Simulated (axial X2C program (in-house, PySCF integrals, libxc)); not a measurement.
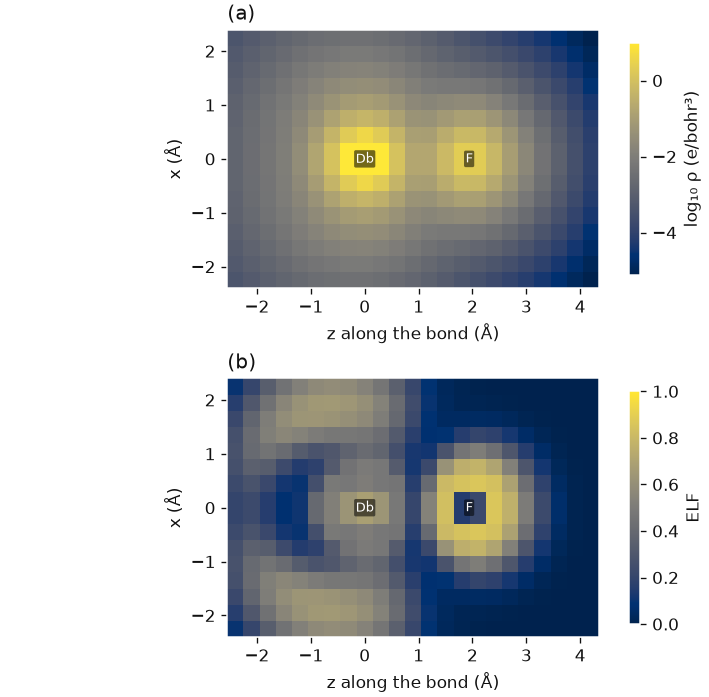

(a) electron density on a logarithmic scale; (b) electron localisation function, in a plane that holds the axis, at 1.94 Å, on points 0.3 Å apart (one half computed, the other mirrored); the structure near the nuclei is finer than these points.

## Run report: DbF⁻, relativistic diatomic calculation

- system: DbF⁻, single determinant with Ω = 5/2.
- method: PBE0, two-component X2C with atomic mean-field Coulomb and Gaunt terms, Db dyall-acv3z, F dyall-av3z (cores contracted) (axial X2C program (in-house, PySCF integrals, libxc))

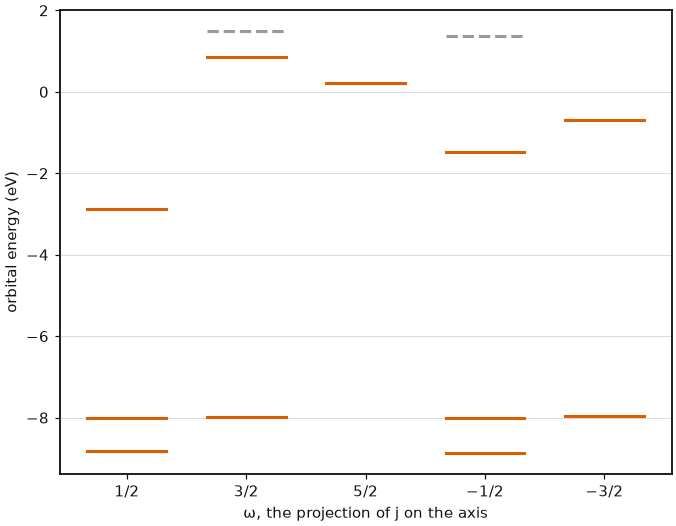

Orbital energies near the frontier at 1.94 Å, filled (solid) and empty (dashed). The highest filled spinor (3/2; 48 % Db d, 47 % Db p) lies at 0.85 eV, the lowest empty one (−1/2; 95 % Db p, 4 % Db d) at 1.38 eV. A filled level above zero is held only by the finite basis .

These pictures come from the run below.

## The input
```
{"zs": [105, 9], "q": -1, "bas": ["dyall-acv3z", "dyall-av3z"], "levels": ["PBE0", "HF", "r2SCAN"], "cc": true, "r0": 2.13, "thr": -1.0, "nmax": 90, "npts": 10, "nst": 2, "ntry": 6}
```

The line is the task of a batch: nuclear charges, charge, bases, the levels to run, a first guess of the distance and further settings. This report covers PBE0 with spin-orbit coupling. The log is that of the reference distance 1.938 Å.

Launched within a batch (the task file carries these settings):
```bash
python <driver script> task.json out
```

## Output
```
two-component X2C + atomic mean field  PBE0
basis functions 285  fitting functions 1289  grid points 5078
iter        total energy     max residual
   1     -39739.555549692     3.07e+01
   2     -39741.630697233     2.46e+01
   3     -39742.889293243     6.87e-01
   4     -39743.081723355     2.52e+00
   5     -39743.128054101     2.82e-01
   6     -39743.141917026     4.43e-01
   7     -39743.144401196     7.43e-02
   8     -39743.145769688     7.85e-02
   9     -39743.145930501     2.36e-02
  10     -39743.146124929     3.01e-02
  11     -39743.146158780     9.85e-03
  12     -39743.146184949     7.00e-03
  13     -39743.146189943     1.78e-03
  14     -39743.146193624     4.71e-03
  15     -39743.146195220     8.16e-04
  16     -39743.146196235     1.26e-03
  17     -39743.146197100     3.28e-04
  18     -39743.146197398     3.39e-04
  19     -39743.146197622     1.99e-04
  20     -39743.146197744     2.13e-04
  21     -39743.146197811     1.39e-04
  22     -39743.146197852     4.54e-05
  23     -39743.146197870     4.77e-05
  24     -39743.146197878     3.62e-05
  25     -39743.146197881     2.47e-05
  26     -39743.146197883     8.95e-06
converged
one-electron -54133.46461294  Coulomb 14822.80240235  exact exchange -157.16783887  xc functional -484.10738635  nuclear repulsion 258.03532731  atomic mean-field constant -49.24408938
```

## What the run reported

| quantity | value |
| --- | --- |
| outcome | not converged in a step after the SCF shown |
| hardware | 1 thread of Arm Neoverse V1, 24 GiB of memory available, shared host |
| wall time | 4.4 s |
| peak memory | 0.91 GiB |

## Diagnosis

The SCF whose log is shown converged, but a later step did not. The run therefore gave no full result.
